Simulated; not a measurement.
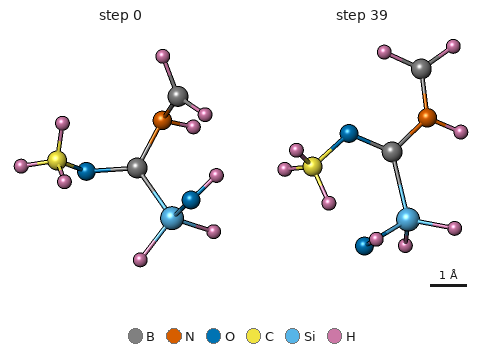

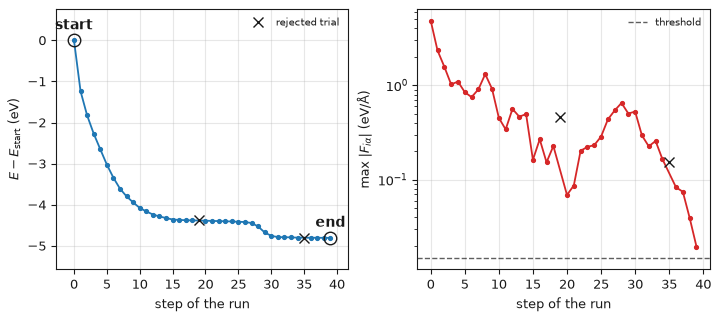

First and last geometry of a relaxation of CH₉B₂NO₂Si, with the history of the run. The picture is a ball-and-stick view, seen face on.

The run was meant to prepare an end point of a later path (torsion) calculation, from a guessed geometry; whether the relaxed structure still is that end point isn't judged here.

Level of theory: RKS LDA/STO-3G. Settings: no spin polarisation; force threshold 0.015 eV/Å; at most 40 steps.

> Read the history and describe the run.

The relaxation stopped without meeting its thresholds, so the last structure isn't shown to be converged. It used up its limit of 40 steps. After 37 accepted moves (39 points after the start) the energy has fallen by 4.805 eV. The largest force component goes from 4.8 to 0.02 eV/Å. The line search rejected the trial steps at points 19, 35 of the run, counted from 0. The largest moves after the best rigid fit, 2.97 Å, are those of H atoms. Largest moves by element: H 2.97 Å, O 2.39 Å, B 1.43 Å, C 0.79 Å, N 0.77 Å, Si 0.17 Å. Among the contacts that change: B–N 1.580 → 1.402 Å, B–O 1.498 → 1.354 Å, B–N 1.550 → 1.467 Å, C–O 1.399 → 1.476 Å. Among the angles between lasting bonds that change: B–N–B 109.3° → 127.4°, B–N–H 105.7° → 117.3°, B–O–C 109.2° → 117.0°. Among other motions, groups turn about B–Si by about 100°, B–O by about 85°, C–O by about 65°.

Limits of the set-up: STO-3G is a minimal basis, so the numbers are rough.

The LDA/STO-3G relaxation behind this (16 atoms in its input) lasted 53 s of wall time on one thread of AMD EPYC 9R45 (Zen 5), with a peak memory of 0.2 GiB. Launch command: `dft run input.yaml --threads 1 --pin off --max-ram 2048MiB --backend cpu --events-out ev --progress --plain --runs-dir out`. The host was shared, so the time is rough. The program was a development build.
